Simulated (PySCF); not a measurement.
# LiC (quartet): what the fields show

```yaml
atoms:
  - { symbol: Li, position_ang: [0.0000, 0.0000, -1.2129] }
  - { symbol: C, position_ang: [0.0000, 0.0000, 0.7091] }
```

Computed with PBE0/jorge-DZP-DKH, spin-free X2C-1e, Gaussian nucleus, at a bond length of 1.922 Å in PySCF 2.14.0.

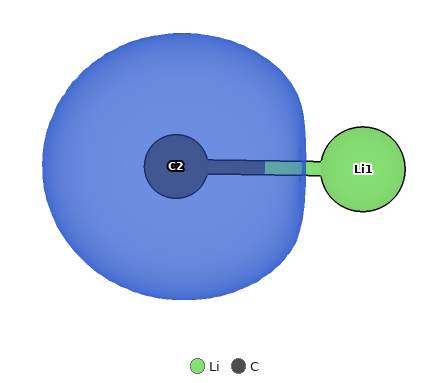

Figure 1. Isosurface of the spin density at +0.05 e/Å³ (blue), seen from one side.

> Which atoms carry the spin?

The unpaired spin (3 electrons) lies mostly on C2 (about 2.6) and Li1 (about 0.4), in electrons by Hirshfeld's partition.

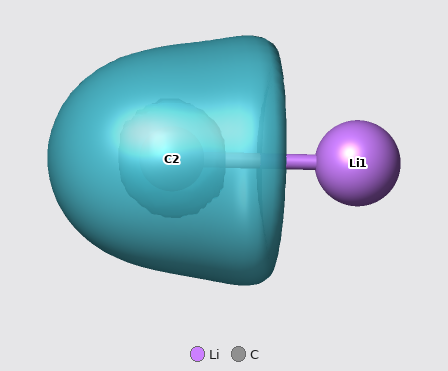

Figure 2. Isosurface of the electron localisation function at 0.8 (cyan), seen from one side. Core shells and regions of very low density are left out.

> Describe the localisation domains.

The ELF exceeds this value in one region wrapped around C (its valence shell). Profiles from the grid: C–Li (1.92 Å): the ELF peaks at about 0.90 in the valence shell of C, 0.6 Å from its nucleus, and is about 0.75 at the midpoint.
